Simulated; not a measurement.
Run report: CH2ClMg (charge −1), geometry relaxation

CH2ClMg, charge −1, computed with RKS PBE-D4/def2-TZVP.

It belongs to a series of runs on one base structure; here: end point B relaxed.

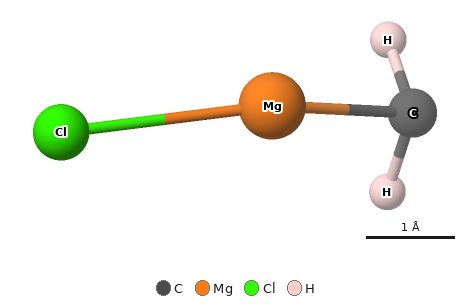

Fig. 1: The starting structure (ball-and-stick view, seen at a tilt). Sticks mark near contacts.

### Key numbers

- outcome: converged
- total energy: −19028.5166 eV
- mean-field energy: −19028.4372 eV
- largest force (length of the vector) at the end: 0.002 eV/Å
- hardware: 2 threads of Arm Neoverse V1, 24 GiB of memory available, shared host
- wall time: 14 s (CPU time 28 s)
- peak memory: 0.17 GiB

### Input
```yaml
crystal:
  periodic: [false, false, false]
  atoms:
    - { symbol: C, position_ang: [-0.4855, 0.88284, -0.63851] }
    - { symbol: Mg, position_ang: [0.43759, -0.6468, 0.31363] }
    - { symbol: Cl, position_ang: [0.51432, -2.90507, 1.38191] }
    - { symbol: H, position_ang: [-1.23082, 0.29263, -1.24192] }
    - { symbol: H, position_ang: [-1.12824, 1.25045, 0.21094] }
total_charge: -1
basis:
  gaussian: { orbitals: def2-TZVP }
hamiltonian:
  xc: pbe
  dispersion: d4
relax:
  f_tol: 0.015
  max_steps: 40
```

Launch command:
```bash
dft run input.yaml --threads 2 --pin off --max-ram 3072MiB --backend cpu --events-out ev --progress --plain --runs-dir out
```

### The program's output
```
The last accepted step is kept in [file] (removed where the run ends without a failure and the disk answers)
Engine: dft, aarch64-unknown-linux-gnu
Functional definition: PBE
  parameter kappa = 0.804
  parameter beta = 0.06672455060314922
  exchange = pbe_x(kappa = kappa, mu = beta*pi^2/3)
  correlation = pbe_c(beta = beta)
812 factors; their error is unknown
mean field evaluation 1: about -19016.7882 eV, gradient 6.1e1 eV
mean field evaluation 2: about -18904.2581 eV, gradient 1.3e2 eV
mean field evaluation 4: about -19026.5095 eV, gradient 1.9e1 eV
mean field evaluation 8: about -19028.0454 eV, gradient 2.1e-1 eV
mean field evaluation 16: about -19028.0336 eV, gradient 3.1e-3 eV
mean field -19028.03360193 eV, -699.2673372064 hartree, gradient 1.9e-5 eV, S^2 0.000000; 1 other end points of the search recorded, 0 dependent functions left out
the calculation of the forces begins
reference -19028.03364161 eV, -699.2673386649 hartree; 19, 19 occupied and 93, 93 virtual orbitals, 812 factors
relax step   1: F+E_penalty+E_count = -19028.11243147 eV  Δ(F+E_penalty+E_count) = +0.000e0 eV  max|allowed force component| = 1.132e0 eV/Å  Δτ_max = 0.0000 Å  (45 SCF iters, accepted)
these checks for a lower state are left out or cut short: starts, cluster_reference, orbital_swaps, neighbouring_geometries, increment
812 factors; their error is unknown
mean field evaluation 32: about -19028.2081 eV, gradient 1.5e-5 eV
mean field -19028.20813609 eV, -699.2737512187 hartree, gradient 1.5e-5 eV, S^2 0.000000; 0 other end points of the search recorded, 0 dependent functions left out
the calculation of the forces begins
reference -19028.20817633 eV, -699.2737526973 hartree; 19, 19 occupied and 93, 93 virtual orbitals, 812 factors
relax step   2: F+E_penalty+E_count = -19028.28644898 eV  Δ(F+E_penalty+E_count) = -1.740e-1 eV  max|allowed force component| = 5.609e-1 eV/Å  Δτ_max = 0.1916 Å  (30 SCF iters, accepted)
these checks for a lower state are left out or cut short: starts, cluster_reference, orbital_swaps, neighbouring_geometries, increment
812 factors; their error is unknown
mean field -19028.31320959 eV, -699.2776125985 hartree, gradient 1.4e-5 eV, S^2 0.000000; 0 other end points of the search recorded, 0 dependent functions left out
the calculation of the forces begins
reference -19028.31325001 eV, -699.2776140840 hartree; 19, 19 occupied and 93, 93 virtual orbitals, 812 factors
relax step   3: F+E_penalty+E_count = -19028.39218030 eV  Δ(F+E_penalty+E_count) = -1.057e-1 eV  max|allowed force component| = 2.810e-1 eV/Å  Δτ_max = 0.1972 Å  (29 SCF iters, accepted)
these checks for a lower state are left out or cut short: starts, cluster_reference, orbital_swaps, neighbouring_geometries, increment
812 factors; their error is unknown
mean field -19028.38121919 eV, -699.2801119050 hartree, gradient 1.8e-5 eV, S^2 0.000000; 0 other end points of the search recorded, 0 dependent functions left out
the calculation of the forces begins
reference -19028.38125974 eV, -699.2801133953 hartree; 19, 19 occupied and 93, 93 virtual orbitals, 812 factors
relax step   4: F+E_penalty+E_count = -19028.46000161 eV  Δ(F+E_penalty+E_count) = -6.782e-2 eV  max|allowed force component| = 5.570e-1 eV/Å  Δτ_max = 0.1951 Å  (29 SCF iters, accepted)
these checks for a lower state are left out or cut short: starts, cluster_reference, orbital_swaps, neighbouring_geometries, increment
812 factors; their error is unknown
mean field -19028.40736200 eV, -699.2810726357 hartree, gradient 1.8e-5 eV, S^2 0.000000; 0 other end points of the search recorded, 0 dependent functions left out
the calculation of the forces begins
reference -19028.40740222 eV, -699.2810741139 hartree; 19, 19 occupied and 93, 93 virtual orbitals, 812 factors
relax step   5: F+E_penalty+E_count = -19028.48661617 eV  Δ(F+E_penalty+E_count) = -2.661e-2 eV  max|allowed force component| = 8.298e-1 eV/Å  Δτ_max = 0.1960 Å  (29 SCF iters, accepted)
these checks for a lower state are left out or cut short: starts, cluster_reference, orbital_swaps, neighbouring_geometries, increment
812 factors; their error is unknown
mean field -19028.37824849 eV, -699.2800027338 hartree, gradient 6.6e-6 eV, S^2 0.000000; 0 other end points of the search recorded, 0 dependent functions left out
the calculation of the forces begins
reference -19028.37828871 eV, -699.2800042122 hartree; 19, 19 occupied and 93, 93 virtual orbitals, 812 factors
relax step   6: F+E_penalty+E_count = -19028.45658947 eV  Δ(F+E_penalty+E_count) = +3.003e-2 eV  max|allowed force component| = 4.071e-1 eV/Å  Δτ_max = 0.1999 Å  (37 SCF iters, rejected (line search))
these checks for a lower state are left out or cut short: starts, cluster_reference, orbital_swaps, neighbouring_geometries, increment
812 factors; their error is unknown
mean field evaluation 64: about -19028.4348 eV, gradient 2.1e-1 eV
mean field -19028.43487931 eV, -699.2820838781 hartree, gradient 1.0e-5 eV, S^2 0.000000; 0 other end points of the search recorded, 0 dependent functions left out
the calculation of the forces begins
reference -19028.43491949 eV, -699.2820853549 hartree; 19, 19 occupied and 93, 93 virtual orbitals, 812 factors
relax step   7: F+E_penalty+E_count = -19028.51455720 eV  Δ(F+E_penalty+E_count) = -2.794e-2 eV  max|allowed force component| = 2.093e-1 eV/Å  Δτ_max = 0.0572 Å  (31 SCF iters, accepted)
these checks for a lower state are left out or cut short: starts, cluster_reference, orbital_swaps, neighbouring_geometries, increment
812 factors; their error is unknown
mean field -19028.43574439 eV, -699.2821156694 hartree, gradient 6.8e-6 eV, S^2 0.000000; 0 other end points of the search recorded, 0 dependent functions left out
the calculation of the forces begins
reference -19028.43578441 eV, -699.2821171400 hartree; 19, 19 occupied and 93, 93 virtual orbitals, 812 factors
relax step   8: F+E_penalty+E_count = -19028.51498856 eV  Δ(F+E_penalty+E_count) = -4.314e-4 eV  max|allowed force component| = 1.094e-1 eV/Å  Δτ_max = 0.0364 Å  (32 SCF iters, accepted)
these checks for a lower state are left out or cut short: starts, cluster_reference, orbital_swaps, neighbouring_geometries, increment
812 factors; their error is unknown
mean field -19028.43708164 eV, -699.2821648123 hartree, gradient 6.9e-6 eV, S^2 0.000000; 0 other end points of the search recorded, 0 dependent functions left out
the calculation of the forces begins
reference -19028.43712193 eV, -699.2821662931 hartree; 19, 19 occupied and 93, 93 virtual orbitals, 812 factors
relax step   9: F+E_penalty+E_count = -19028.51649058 eV  Δ(F+E_penalty+E_count) = -1.502e-3 eV  max|allowed force component| = 1.537e-2 eV/Å  Δτ_max = 0.0200 Å  (32 SCF iters, accepted)
these checks for a lower state are left out or cut short: starts, cluster_reference, orbital_swaps, neighbouring_geometries, increment
812 factors; their error is unknown
mean field -19028.43711322 eV, -699.2821659731 hartree, gradient 6.8e-6 eV, S^2 0.000000; 0 other end points of the search recorded, 0 dependent functions left out
the calculation of the forces begins
reference -19028.43715350 eV, -699.2821674532 hartree; 19, 19 occupied and 93, 93 virtual orbitals, 812 factors
relax step  10: F+E_penalty+E_count = -19028.51652749 eV  Δ(F+E_penalty+E_count) = -3.692e-5 eV  max|allowed force component| = 1.283e-3 eV/Å  Δτ_max = 0.0051 Å  (33 SCF iters, accepted)
812 factors; their error is unknown
mean field evaluation 96: about -19028.4174 eV, gradient 3.1e0 eV
```

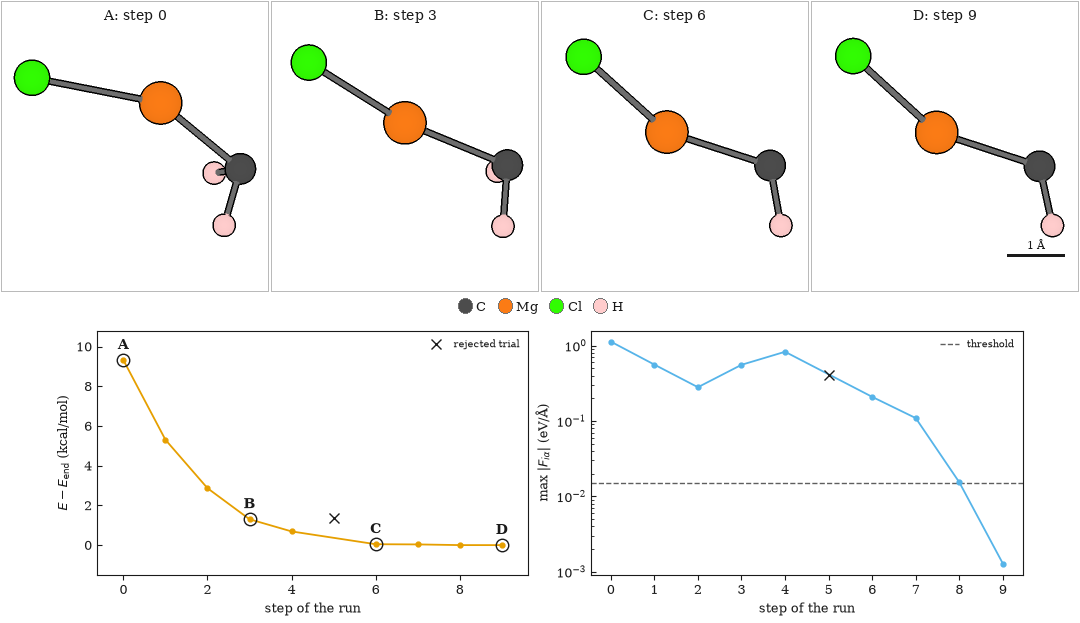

Fig. 2: Frames of the relaxation (ball-and-stick view, seen at a tilt) above the curves, on which the letters mark them (the first geometry is step 0 here and step 1 in the log).

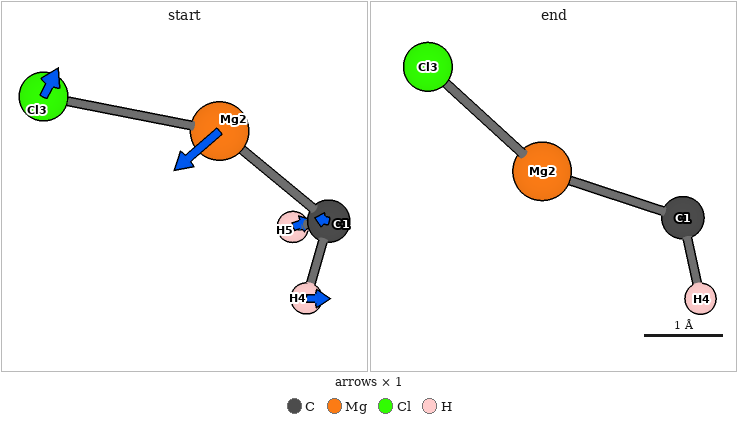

Fig. 3: Before (left) and after (right) the relaxation, at one scale (ball-and-stick view, seen at a tilt). The blue arrows give the displacements, at true length. Mg2 moves most after the best rigid fit: 0.80 Å. By element the largest moves are Mg 0.80 Å, Cl 0.45 Å, H 0.33 Å, C 0.21 Å. Among the contacts that change: Mg2–Cl3 2.499 → 2.324 Å, C1–Mg2 2.024 → 2.037 Å, C1–H4 1.126 → 1.115 Å. Among the angles that change: Mg2–C1–H4 99.1° → 110.7°, H4–C1–H5 101.4° → 105.6°, C1–Mg2–Cl3 153.9° → 155.9°. Over 9 geometry steps the energy falls by 9.32 kcal/mol. The largest force component goes from 1.1 to 0.0013 eV/Å. The line search rejected the trial step at point 5 (counted from 0) and went back. (Atoms are counted from 1 in the order of the input.)

```
mean field -19028.43711322 eV, -699.2821659731 hartree, gradient 2.4e-5 eV, S^2 0.000000; 2 other end points of the search recorded, 0 dependent functions left out
the calculation of the forces begins
reference -19028.43715350 eV, -699.2821674532 hartree; 19, 19 occupied and 93, 93 virtual orbitals, 812 factors
Total energy: -19028.51656777 eV, -699.2850858738 hartree
Atom 0 at    -0.484446     0.699549    -0.544858 Å, force     0.000449    -0.001283     0.000889 eV/Å
Atom 1 at    -0.232185    -1.040265     0.483904 Å, force    -0.000483     0.000716    -0.000865 eV/Å
Atom 2 at     0.963421    -2.821283     1.378001 Å, force     0.000317     0.000122     0.000409 eV/Å
Atom 3 at    -1.192211     0.556492    -1.393864 Å, force    -0.000568     0.000506    -0.000840 eV/Å
Atom 4 at    -0.947229     1.479557     0.102866 Å, force     0.000285    -0.000060     0.000407 eV/Å
Dipole moment:     0.222194    -0.739829     0.418162 e Å
```

### Trajectory as extended XYZ (Å, eV, eV/Å), 10 frames, from step=1 to step=10
```
5
Properties=species:S:1:pos:R:3:forces:R:3 step=1 energy=-19028.11243
C    -0.4855    0.8828   -0.6385   -0.2486   0.5745  -0.2543
Mg    0.4376   -0.6468    0.3136   -0.3134  -1.1322   0.5422
Cl    0.5143   -2.9051    1.3819    0.2240   0.6060  -0.2889
H    -1.2308    0.2926   -1.2419    0.1572  -0.1224  -0.0188
H    -1.1282    1.2505    0.2109    0.1808   0.0741   0.0198
5
Properties=species:S:1:pos:R:3:forces:R:3 step=2 energy=-19028.28645
C    -0.4732    0.8995   -0.6453    0.0747   0.0652   0.0608
Mg    0.2741   -0.7362    0.3585   -0.2148  -0.5609   0.2789
Cl    0.6129   -2.9035    1.3725    0.1236   0.3871  -0.1879
H    -1.2062    0.2999   -1.2535   -0.0393   0.0474  -0.0448
H    -1.1003    1.3143    0.1938    0.0558   0.0612  -0.1071
5
Properties=species:S:1:pos:R:3:forces:R:3 step=3 energy=-19028.39218
C    -0.4427    0.8661   -0.6262   -0.1388  -0.2631   0.2278
Mg    0.1226   -0.8436    0.4245   -0.2810   0.1900  -0.0987
Cl    0.7145   -2.8773    1.3532    0.1700  -0.0946   0.0397
H    -1.2085    0.3513   -1.2812    0.0978   0.1543   0.0114
H    -1.0785    1.3775    0.1558    0.1520   0.0133  -0.1803
5
Properties=species:S:1:pos:R:3:forces:R:3 step=4 energy=-19028.46000
C    -0.4270    0.8177   -0.5982   -0.5570  -0.2271   0.1690
Mg   -0.0477   -0.9235    0.4763   -0.0977   0.0901  -0.0736
Cl    0.8428   -2.8966    1.3613    0.0429   0.0776  -0.0298
H    -1.2125    0.4283   -1.3265    0.3256   0.1919   0.1792
H    -1.0483    1.4482    0.1131    0.2861  -0.1324  -0.2448
5
Properties=species:S:1:pos:R:3:forces:R:3 step=5 energy=-19028.48662
C    -0.4312    0.7477   -0.5600   -0.8298   0.0047  -0.0293
Mg   -0.2187   -1.0138    0.5089    0.0803   0.0769  -0.0614
Cl    0.9527   -2.8607    1.3603   -0.0692   0.1055  -0.0410
H    -1.2020    0.5054   -1.3730    0.4864   0.1373   0.3961
H    -0.9935    1.4954    0.0898    0.3324  -0.3244  -0.2644
5
Properties=species:S:1:pos:R:3:forces:R:3 step=6 energy=-19028.45659 accepted=F
C    -0.5876    0.6424   -0.4937    0.0451   0.3336  -0.1683
Mg   -0.1886   -1.0686    0.5382   -0.2638   0.2561  -0.1879
Cl    0.9912   -2.8771    1.3822    0.0156   0.0560  -0.0141
H    -1.1707    0.6190   -1.4508    0.1181  -0.2386   0.3557
H    -0.9368    1.5583    0.0502    0.0851  -0.4071   0.0146
5
Properties=species:S:1:pos:R:3:forces:R:3 step=7 energy=-19028.51456
C    -0.4667    0.7058   -0.5441   -0.2093   0.1014  -0.0719
Mg   -0.2322   -1.0273    0.4917    0.0201  -0.0531   0.0279
Cl    0.9558   -2.8209    1.3640    0.0096  -0.0196   0.0141
H    -1.1906    0.5375   -1.3830    0.1060   0.0152   0.0621
H    -0.9589    1.4789    0.0974    0.0736  -0.0439  -0.0321
5
Properties=species:S:1:pos:R:3:forces:R:3 step=8 energy=-19028.51499
C    -0.5014    0.6970   -0.5377    0.1094  -0.0347   0.0062
Mg   -0.2224   -1.0435    0.4812   -0.0310   0.0274   0.0013
Cl    0.9637   -2.8278    1.3815    0.0035   0.0084  -0.0080
H    -1.1887    0.5556   -1.4015   -0.0399   0.0264   0.0239
H    -0.9438    1.4928    0.1026   -0.0419  -0.0276  -0.0235
5
Properties=species:S:1:pos:R:3:forces:R:3 step=9 energy=-19028.51649
C    -0.4829    0.7016   -0.5439    0.0019  -0.0154   0.0004
Mg   -0.2317   -1.0381    0.4870    0.0007   0.0056  -0.0032
Cl    0.9626   -2.8233    1.3748    0.0001   0.0006   0.0009
H    -1.1907    0.5521   -1.3918   -0.0016   0.0010  -0.0081
H    -0.9499    1.4817    0.1000   -0.0011   0.0081   0.0101
5
Properties=species:S:1:pos:R:3:forces:R:3 step=10 energy=-19028.51653
C    -0.4844    0.6995   -0.5449    0.0004  -0.0013   0.0009
Mg   -0.2322   -1.0403    0.4839   -0.0005   0.0007  -0.0009
Cl    0.9634   -2.8213    1.3780    0.0003   0.0001   0.0004
H    -1.1922    0.5565   -1.3939   -0.0006   0.0005  -0.0008
H    -0.9472    1.4796    0.1029    0.0003  -0.0001   0.0004
```
